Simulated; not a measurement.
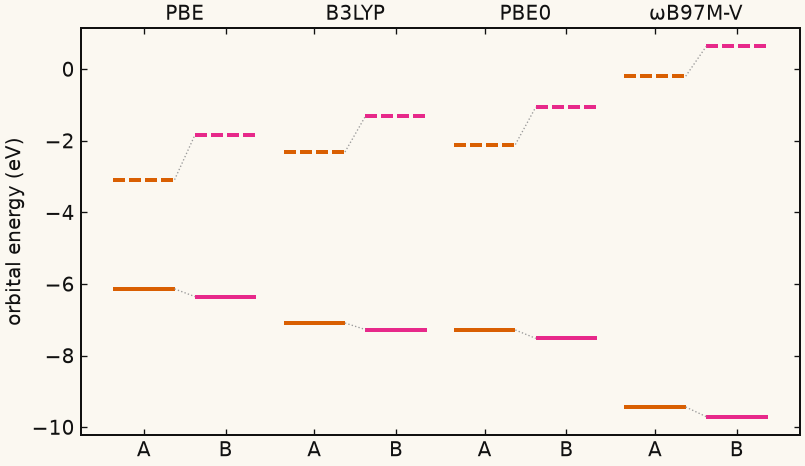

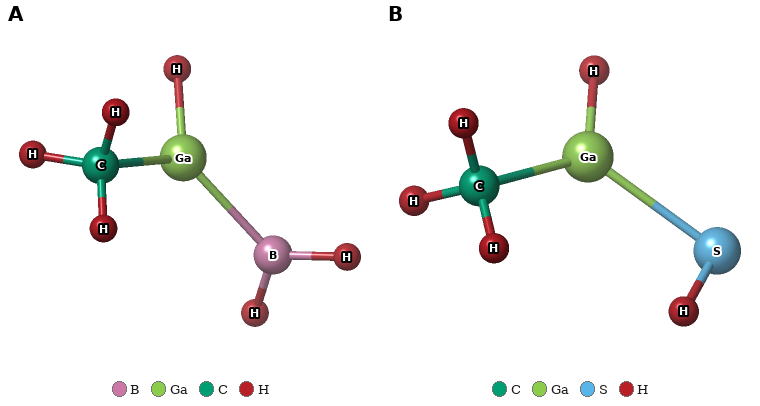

One change: A, CH₆BGa (SMILES [BH2][GaH][CH3]), becomes B, CH₅GaS (SMILES [CH3][GaH][SH]). BH₂ on Ga is replaced by SH. HOMO (solid) and LUMO (dashed) computed in def2-TZVPP at PBE0-D4/def2-TZVP geometries, both minima by their frequencies, gas phase. Empty levels above zero depend strongly on the basis.

**What does the change do to HOMO and LUMO?**

PBE: the HOMO falls by 0.22 eV, the LUMO rises by 1.25 eV, and the separation goes from 3.05 to 4.52 eV. B3LYP: the HOMO falls by 0.18 eV, the LUMO rises by 1.00 eV, and the separation goes from 4.77 to 5.96 eV. PBE0: the HOMO falls by 0.24 eV, the LUMO rises by 1.05 eV, and the separation goes from 5.18 to 6.46 eV. ωB97M-V: the HOMO falls by 0.27 eV, the LUMO rises by 0.83 eV, and the separation goes from 9.24 to 10.34 eV.

**Do the functionals agree on the effect?**

They agree on the direction for both levels; the HOMO shift lies between −0.27 and −0.18 eV and the LUMO shift between 0.83 and 1.25 eV, while the separations themselves differ by up to 6.2 eV between functionals.
